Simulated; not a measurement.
# Si_i (4-fold void) in SiC (F-43m), charge +1, part 2 of 2

Wanted: the geometry of Si_i (4-fold void) at charge +1 in SiC (F-43m), and the states that it brings. We take a cell of 54 host atoms with 1 Si put in.

Plane-wave PAW DFT, r2SCAN and PBEsol; relaxation and single points of a defect supercell at fixed charge in a uniform background.

So far: The starting structure; Relaxing the atoms, r2SCAN.

## 2. Relaxing the atoms, r2SCAN (continued)

Level of this step: plane-wave PAW DFT, r2SCAN; relaxation of all atoms of a defect supercell at fixed charge in a uniform background; PAW set soft_1.

Relaxation path:

```tsv
step	energy less that of the first step (eV)	largest force component (eV/Å)
1	0.0000	9.8026
2	-6.6274	3.1103
3	-7.7967	0.6689
4	-7.9661	0.7033
5	-8.0898	0.9652
6	-8.5097	1.2392
7	-8.9807	1.2280
8	-9.2129	1.3194
9	-9.3592	0.2342
10	-9.3680	0.1307
11	-9.3709	0.0542
12	-9.3712	0.0819
13	-9.3648	0.2399
14	-9.3733	0.0164
```

Relaxation step 13 was tried and not accepted.

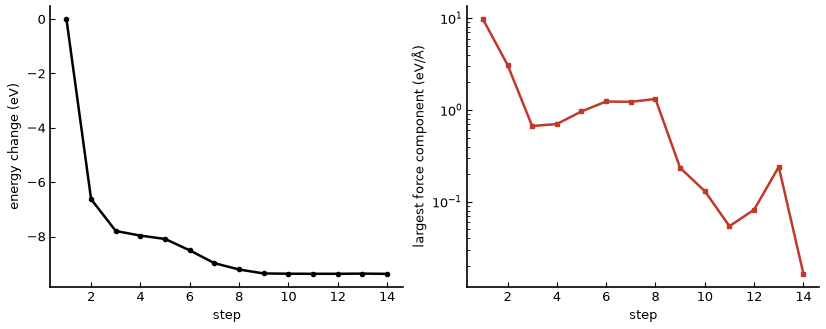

Energy and largest force along the relaxation.

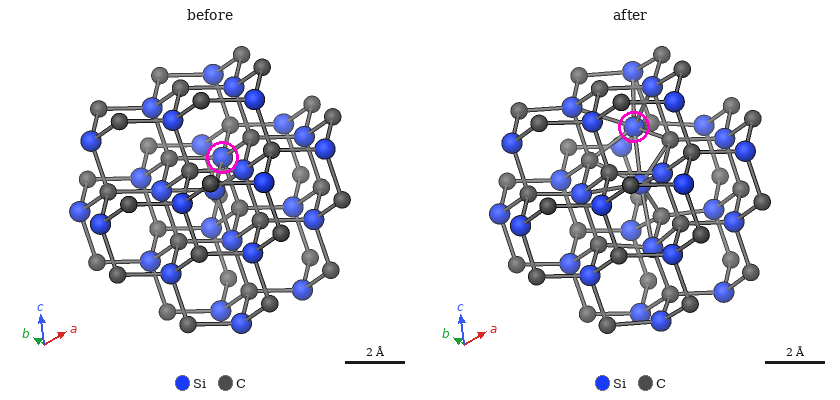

Before and after: the atoms that start within 5 Å of the centre. Si21, which moves most, is ringed if it is among them.

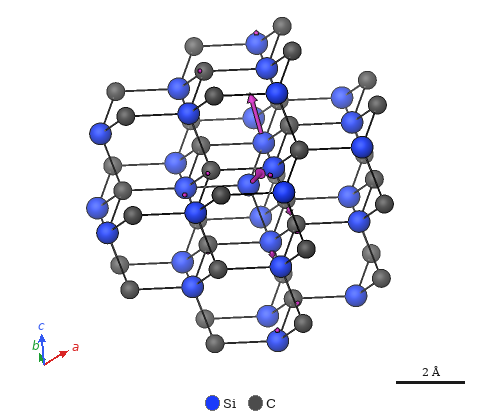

Displacements in the relaxation from the typed sites near the centre, exaggerated, the mean shift taken out; the longest in the cell stands for 1.12 Å.

The atoms that moved most (Å, from the sites as typed, ahead of the random displacement, the mean shift of all atoms taken out):

```tsv
atom	dx	dy	dz	length
Si21	0.727	0.728	-0.451	1.123
Si55	0.325	0.325	0.664	0.808
C20	-0.156	-0.156	0.100	0.243
Si19	-0.149	-0.149	0.018	0.211
C22	0.105	0.105	0.092	0.175
Si23	0.099	0.099	0.008	0.140
Si3	-0.074	-0.052	-0.056	0.106
Si33	-0.052	-0.074	-0.055	0.106
```

The largest force component ends at 0.0164 eV/Å, within the tolerance of 0.02 eV/Å. The energy fell by 9.37 eV, counted from the randomly displaced start.

Neighbours of Si55 at the end:

```tsv
atom	distance (Å)
C20	1.752
C4	1.960
C34	1.960
Si21	2.110
Si19	2.254
Si3	2.428
Si33	2.429
C2	2.666
C32	2.666
```

Among the bonds that opened: Si21–C20 1.89 to 3.24 Å.

Among the atoms that came to bonding distance: Si21–Si5 2.39 Å (from 3.08); Si21–Si23 2.24 Å (from 3.08); Si21–Si35 2.39 Å (from 3.08).

## 3. Levels and charges at this geometry

This run also reports how far each state near the gap is spread, and the spin density at the nuclei.

Input file qp1_M1.point/input.yaml:

```yaml
crystal:
  checkpoint: "../qp1_M1.relax.run"
  host: checkpoint
total_charge: 1
basis:
  ecutwfc: 500
  xc_grid: 2
hamiltonian:
  xc: r2scan
  pseudopotentials: { kind: paw, paw: { folder: soft_1 } }
kpoints:
  mp_grid: { grid: [2, 2, 2], shift: [0.5, 0.5, 0.5] }
magnetization:
  spin_polarized: true
  initial_magnetization: 1
  spin_locking: { lock_magnetization: hard }
scf:
  occupations: { method: fixed }
  max_iter: 100
output:
  forces: true
  eigenvalues: true
  charged_corrections:
    epsilon: 7.06
    static_epsilon: 10.43
    defect_position: [0.25, 0.916667, 0.25]
  eigenstates: { localisation: true }
  populations: true
  efg: {}
checkpoint:
  read: "../qp1_M1.relax.run"
  write: "../qp1_M1.point.run"
  compress: false
  write_wavefunctions: false
  write_every: 100000
```

Run with:

```
$ dft run input.yaml --threads 4 --pin off --max-ram 7536MiB --backend cpu --events-out ev --progress --plain --runs-dir out
```

Numbers of over 12 decimals in the logs are rounded to 6 here.

The program printed:

```text
[...]
crystal.checkpoint: the structure is that of <dir>, a `relax` run, at its step 14: its result, under r2scan at a charge of 1 e; 55 atoms read, 0 with a starting moment; crystal.structure_sha256 for this input is
[...]
Crystal: 55 atoms, lattice volume = 558.142 Å³
Basis set: ecut = 500 eV, 14163 PW (Γ), exchange–correlation on 144×144×144 points (8 copies of the dense FFT grid, shifted against one another)
Bands: 165, of which v1, the nominal top of the filled ones, is band 110 counted from 1 (109 counted from 0)
Symmetry: 1 space group operations
[...]
k-points: 4 of 8 (time reversal used)
[...]
Stability of the state it starts from, as read at its close in the collinear treatment: not read, because the mixer in use, unlike msr1, does not test its closes by its own steps (another_mixer); its run was given moments
Starting moments: Σ|m| = 1 μB on 55 of 55 sites; this step starts from the density that it was given
[...]
SCF iter   1: F=—  HF=-24706.413053 eV  |F-HF|=—  |Δ(HF+E_count)|=         —  Δρ=4.18e-7 (↑4.14e-7 ↓4.18e-7)  dr2=2.59e-9  dr2_τ=1.30e-11  dr2_m=9.91e-12  M=1.000 μB ∫|m|=1.120 μB  β_m=1.20  ethr=3.74e-12  ⟨swp⟩=3.5  Hψ=3083  notcnv=0
[...]
SCF iter   2: F=-24706.413053 eV  HF=-24706.413053 eV  |F-HF|=7.39e-10  |Δ(HF+E_count)|=  6.62e-10  Δρ=3.15e-7 (↑3.13e-7 ↓3.15e-7)  dr2=1.51e-9  dr2_τ=7.21e-12  dr2_m=7.79e-13  M=1.000 μB ∫|m|=1.120 μB  ethr=1.18e-12  ⟨swp⟩=2.0  Hψ=1796  notcnv=0
SCF 1 converged in 2 iterations: F = -24706.413053 eV  dr2 = 1.51e-9
[...]
this state was not tested for a lower state beside it, because the mixer in use, unlike msr1, does not test its closes by its own steps (another_mixer; see scf.mixing.algorithm and scf.lower_state_search)
SCF converged after 2 iterations
Magnetization: 1.0000 μB (110.0000 up, 109.0000 down)
Absolute magnetization: 1.1217 μB (∫|ρ↑−ρ↓|, with the PAW one-centre terms)
[...]
Per-site moments (μB) at R_I (Å): [(0.00249947, 0.770312), (0.034115, 0.774777), (0.00662859, 0.764256), [... 52 left out ...]
Free energy (F): -24706.413053 eV
[...]
Internal energy: -24706.413053 eV  (E = F + TS)
E sigma→0 (E₀):  -24706.413053 eV
Fermi energy:    11.140853 (↑ 11.140853, ↓ 10.882041) eV
[...]
--- Forces (eV/Å), atoms counted from 1 ---
  atom   1  Si    -0.00101770    -0.01048421     0.00511574
  atom   2  C     -0.00006494     0.00079776     0.00110396
  atom   3  Si     0.01281566    -0.00819579     0.00094121
  atom   4  C     -0.00083872    -0.00309068     0.00219508
  [... 11 atoms left out ...]
  atom  16  C     -0.00067587    -0.00005915     0.00084845
  [... 2 atoms left out ...]
  atom  19  Si    -0.00800197    -0.00822579     0.01539978
  atom  20  C      0.00509711     0.00485884    -0.00682299
  [... 11 atoms left out ...]
  atom  32  C      0.00178238    -0.00081470     0.00140206
  atom  33  Si    -0.00741469     0.01357798     0.00040613
  atom  34  C     -0.00395136    -0.00038002     0.00238879
  [... 20 atoms left out ...]
  atom  55  Si     0.00738339     0.01078754     0.01195231
  max |Σ_I F_I| component: 3.70e-3 eV/Å
--- PAW observables at the nuclei: V_zz in 10²¹ V/m², potentials from the cell's mean, atoms counted from 1 ---
  [... 2 lines on atoms farther from the defect left out ...]
  atom   2  C  V_zz =    -0.516197   η = 0.2567   by run symmetry: allowed
            electrostatic potential = -418.669614 V   contact ρ = 865.790281 e/Å³   contact ρ_s (e/Å³): all electrons +0.133324, valence +0.167284
  atom   3  Si V_zz =    +3.824367   η = 0.5358   by run symmetry: allowed
[...]
atom   4  C  V_zz =    -1.566463   η = 0.6776   by run symmetry: allowed
[...]
atom  16  C  V_zz =    -0.162701   η = 0.1325   by run symmetry: allowed
[...]
atom  19  Si V_zz =    -3.648009   η = 0.2490   by run symmetry: allowed
[...]
atom  20  C  V_zz =    +1.162496   η = 0.3197   by run symmetry: allowed
[...]
atom  32  C  V_zz =    -0.515827   η = 0.2560   by run symmetry: allowed
[...]
atom  33  Si V_zz =    +3.820934   η = 0.5349   by run symmetry: allowed
[...]
atom  34  C  V_zz =    -1.566436   η = 0.6780   by run symmetry: allowed
[...]
atom  55  Si V_zz =    +7.514200   η = 0.5432   by run symmetry: allowed
[...]
--- Charged-cell corrections in eV (Makov–Payne, q = +1.000 e, ε = 7.060 of the electrons, 10.430 with the ions) ---
[...]
E_corr1          = +0.357746  (monopole, q²α_M/2εL)
  F Makov-Payne    = n/a  (the rows are of the electrons' constant alone; dft place-levels tells what screens the charge)
[...]
--- Band table (eV; the first three rows and the last of 8) ---
[...]
[... further k-points left out ...]
--- Löwdin populations: 55 sites ---
  site symbol       q [e]    m [muB]
     0     Si      2.9408     0.0004
     1      C      4.9394     0.0497
     2     Si      2.9512     0.0116
     3      C      4.8877     0.0248
  [... 11 atoms left out ...]
    15      C      4.9636     0.0245
  [... 2 atoms left out ...]
    18     Si      2.9438     0.0009
    19      C      4.9630     0.0246
  [... 11 atoms left out ...]
    31      C      4.9395     0.0497
    32     Si      2.9512     0.0116
    33      C      4.8877     0.0248
  [... 20 atoms left out ...]
    54     Si      3.1226     0.3077
  spilling = 0.011528 (of n_electrons = 219.000000)
```

Run time: 43 s. Hardware: 4 threads of Arm Neoverse V2, shared host; peak memory 2.7 GiB.

From eigenstates.tsv, first k-point; energies on the run's zero. The participation number counts the atoms that a state is spread over, of 55; bands count from 0.

```tsv
spin	band	energy (eV)	occupation	participation	largest share on	share
down	103	8.954	1.00	40.2	C32	0.04
down	104	8.959	1.00	37.3	C22	0.06
down	105	9.049	1.00	28.5	C24	0.09
down	106	9.478	1.00	37.6	C48	0.04
down	107	9.525	1.00	39.4	C48	0.04
down	108	10.719	1.00	15.7	Si21	0.20
down	109	11.322	0.00	14.7	Si55	0.21
down	110	12.556	0.00	48.8	Si19	0.04
down	111	12.572	0.00	49.3	Si15	0.03
down	112	12.781	0.00	44.1	Si21	0.04
down	113	13.098	0.00	49.3	Si55	0.04
up	104	8.937	1.00	36.6	C22	0.06
up	105	9.017	1.00	29.5	C24	0.09
up	106	9.458	1.00	37.3	C48	0.05
up	107	9.502	1.00	39.0	C48	0.04
up	108	10.311	1.00	18.4	Si55	0.15
up	109	10.728	1.00	16.7	Si21	0.16
up	110	12.515	0.00	48.9	Si19	0.04
up	111	12.550	0.00	49.5	Si15	0.03
up	112	12.726	0.00	41.5	Si21	0.05
up	113	13.054	0.00	48.4	Si55	0.04
up	114	13.067	0.00	45.1	Si55	0.06
```

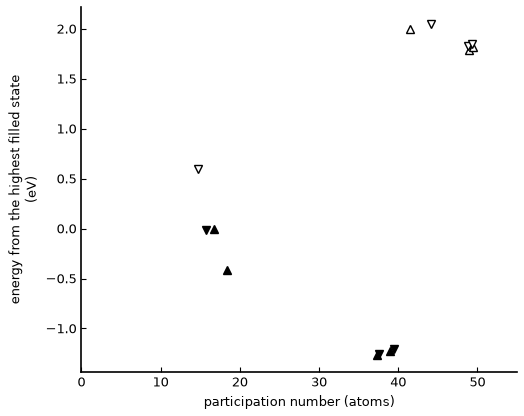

States next to the filling edge at the first k-point: energy against spread. Filled marks are occupied, open marks empty; triangles up and down are the spins.

Under r2SCAN at the first k-point of a 2×2×2 shifted mesh, the highest filled state is spin up, spread over 17 of 55 atoms, and the lowest empty one, 0.59 eV above it, is spin down, spread over 15 of 55 atoms.

Löwdin populations of the atoms near the centre, and their excess over far atoms of the same element, which can also hold differences between inequivalent host sites (the log counts sites from 0):

```tsv
atom	distance from the centre (Å)	electrons	excess
Si55	0.80	3.123	0.195
Si33	1.91	2.951	0.024
Si3	1.92	2.951	0.024
Si19	2.07	2.944	0.016
C34	2.13	4.888	-0.078
C4	2.14	4.888	-0.078
C32	2.23	4.940	-0.026
C2	2.24	4.939	-0.026
```

The largest moments in the atoms' spheres: Si55 0.07, Si21 0.04, C2 0.03, C32 0.03, C36 0.02, C6 0.02 μB.

Isotropic hyperfine couplings from the contact spin densities (Fermi contact term with core polarisation, no dipolar part), the largest:

```tsv
atom	isotope	distance from the centre (Å)	contact spin density (e/Å³)	A (MHz)
Si55	29Si	0.80	4.04	-532.2
Si21	29Si	2.65	2.21	-291.2
Si3	29Si	1.92	0.194	-25.6
Si33	29Si	1.91	0.194	-25.6
Si19	29Si	2.07	0.174	-22.9
C2	13C	2.24	0.133	22.2
C32	13C	2.23	0.133	22.2
C28	13C	3.75	0.123	20.5
C40	13C	3.77	0.123	20.5
C16	13C	2.24	0.121	20.1
```

## 4. Levels and charges at this geometry, PBEsol

PBEsol on the same structure is run to see how far the result rests on the functional, though not on the errors that semilocal functionals share. This run also reports how far each state near the gap is spread, and the spin density at the nuclei.

Input file qp1_M1.pbesol/input.yaml:

```yaml
crystal:
  checkpoint: "../qp1_M1.relax.run"
  host: checkpoint
total_charge: 1
basis:
  ecutwfc: 420
  xc_grid: 2
hamiltonian:
  xc: pbesol
  pseudopotentials: { kind: paw, paw: { folder: soft_1 }, xc_functional: pbe }
kpoints:
  mp_grid: { grid: [2, 2, 2], shift: [0.5, 0.5, 0.5] }
magnetization:
  spin_polarized: true
  initial_magnetization: 1
  spin_locking: { lock_magnetization: hard }
scf:
  occupations: { method: fermi_dirac, width: 0.01 }
  max_iter: 100
output:
  forces: true
  eigenvalues: true
  charged_corrections:
    epsilon: 7.06
    static_epsilon: 10.43
    defect_position: [0.25, 0.916667, 0.25]
  eigenstates: { localisation: true }
  populations: true
  efg: {}
  band_densities: [{ bands: [v1, v1] }, { bands: [c1, c1] }]
  write_density: true
  write_potential: true
  volumetric_format: npy
checkpoint:
  write: "../qp1_M1.pbesol.run"
  compress: false
  write_wavefunctions: false
  write_every: 100000
```

The program printed:

```text
[...]
Crystal: 55 atoms, lattice volume = 558.142 Å³
Basis set: ecut = 420 eV, 10969 PW (Γ), exchange–correlation on 128×128×128 points (8 copies of the dense FFT grid, shifted against one another)
Bands: 165, of which v1, the nominal top of the filled ones, is band 110 counted from 1 (109 counted from 0)
Symmetry: 1 space group operations
[...]
k-points: 4 of 8 (time reversal used)
[...]
Starting moments: Σ|m| = 1 μB on 55 of 55 sites
[...]
SCF iter   1: F=—  HF=-24126.675501 eV  |F-HF|=—  |Δ(HF+E_count)|=         —  Δρ=7.36e-2 (↑7.34e-2 ↓7.36e-2)  dr2=1.48e2  dr2_m=4.68e-2  M=1.000 μB ∫|m|=1.001 μB  β_m=0.30  ethr=3.10e-3  ⟨swp⟩=6.5  Hψ=6382  notcnv=0  defer=215
[...]
--- Band table (eV; the first three rows and the last of 8) ---
[...]
[... further k-points left out ...]
--- Löwdin populations: 55 sites ---
  site symbol       q [e]    m [muB]
     0     Si      3.0040     0.0040
     1      C      4.8812     0.0420
     2     Si      3.0108     0.0152
     3      C      4.8351     0.0242
  [... 11 atoms left out ...]
    15      C      4.9041     0.0207
  [... 2 atoms left out ...]
    18     Si      3.0009     0.0065
    19      C      4.9048     0.0231
  [... 11 atoms left out ...]
    31      C      4.8812     0.0419
    32     Si      3.0108     0.0152
    33      C      4.8351     0.0242
  [... 20 atoms left out ...]
    54     Si      3.1656     0.2462
  spilling = 0.010959 (of n_electrons = 219.000000)
--- Band densities, each state counted as filled ---
  window                                       electrons  max residual (eV)  cut levels
  bands: [v1, v1]                    1.000000 + 1.000000             3.8e-4           0
  bands: [c1, c1]                    1.000000 + 1.000000             2.2e-4           0
[key lines of the parts left out:]
SCF converged after 11 iterations
Magnetization: 1.0000 μB (110.0000 up, 109.0000 down)
Free energy (F): -24079.026210 eV
Fermi energy:    11.003616 (↑ 11.485695, ↓ 10.785287) eV
```

It took 59 s on 4 threads; peak memory 2 GiB.

Under PBEsol at a 2×2×2 shifted mesh the largest force component on this structure is 0.25 eV/Å, so it isn't at rest in these settings.

The largest moments in the atoms' spheres: Si55 0.06, Si21 0.04, C2 0.03, C32 0.03, C36 0.02, C6 0.02 μB.

Contact couplings A = (2/3) μ0 ge μB gN μN ρs / (2S h), for each element's most abundant magnetic isotope:

```tsv
atom	isotope	distance from the centre (Å)	contact spin density (e/Å³)	A (MHz)
Si55	29Si	0.80	3.06	-403.3
Si21	29Si	2.65	2.25	-295.8
Si3	29Si	1.92	0.215	-28.2
Si33	29Si	1.91	0.214	-28.2
Si19	29Si	2.07	0.169	-22.2
```

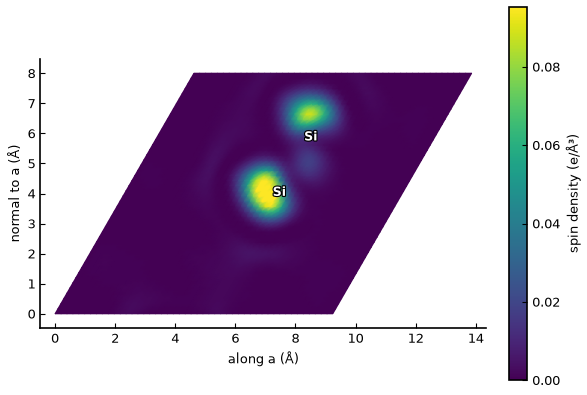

Spin density in the ac plane at fractional y = 0.917, through the centre, with atoms of Si within 0.45 Å of it.

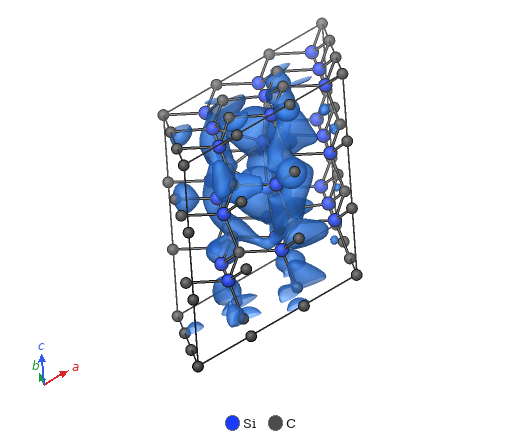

Surface of spin density = 0.0039 e/Å³, which holds about 70 % of the integral of its size. Bonds to atoms that aren't drawn are left out.

## 5. Outcome

```yaml
charge: +1
total_moment: 1.00 μB, locked in the input
energy_gained_in_the_first_finished_relaxation_of_this_state_as_set_up: 9.37 eV, from the start as set up
largest_displacement_from_the_places_given_at_the_start_r2scan: 1.12 Å
neighbours_of_si55_r2scan: C 1.75, C 1.96, C 1.96, Si 2.11, Si 2.25, Si 2.43, Si 2.43 Å
highest_filled_state_at_the_first_k_point_r2scan_2x2x2_shifted_mesh: spin up, spread over 17 of 55 atoms
lowest_empty_state_at_the_first_k_point_r2scan_2x2x2_shifted_mesh: 0.59 eV above it, spin down, spread over 15 of 55 atoms
largest_contact_hyperfine_coupling_r2scan_2x2x2_shifted_mesh: -532 MHz (29Si, Si55)
states_at_the_filling_edge_pbesol_2x2x2_shifted_mesh: highest filled above lowest empty
```

At charge +1 the cell relaxes by 9.37 eV from its start (a figure that depends in part on that start) in its first finished relaxation; after the last one (r2SCAN) atoms stand up to 1.12 Å from the places given at the start; at the first k-point (r2SCAN, 2×2×2 shifted mesh) the highest filled state is spread over 17 of 55 atoms and the lowest empty one lies 0.59 eV above it. The energy fell by 9.373 eV from the randomly displaced start; against the sites as typed, Si21 ends farthest off, by 1.12 Å, once the mean shift is taken out. Si55 ends 0.80 Å from where it was put, so the defect's name tells the start alone. Under PBEsol at a 2×2×2 shifted mesh, the highest filled level lies above the lowest empty one, over k-points or spin channels, under a smearing of 0.01 eV. Limits (r2SCAN results): r2SCAN makes the gap too small and tends to spread out bound carriers.

[Logs are printed without paths, hosts, clocks, repeated set-up lines and the standing remarks that a program may print on its own settings, such as how far it seeks lower states.]

[Hosts, paths, dates, database ids (printed as entryN), source tags and the programs' standing remarks are cut or masked in the printed files.]

[A defect's name tells the site on which it was built; relaxed atoms can leave that site.]

[For some hosts the program warned that the k-mesh of the response run may be too coarse for force constants and the static dielectric constant; such warnings are not shown here.]
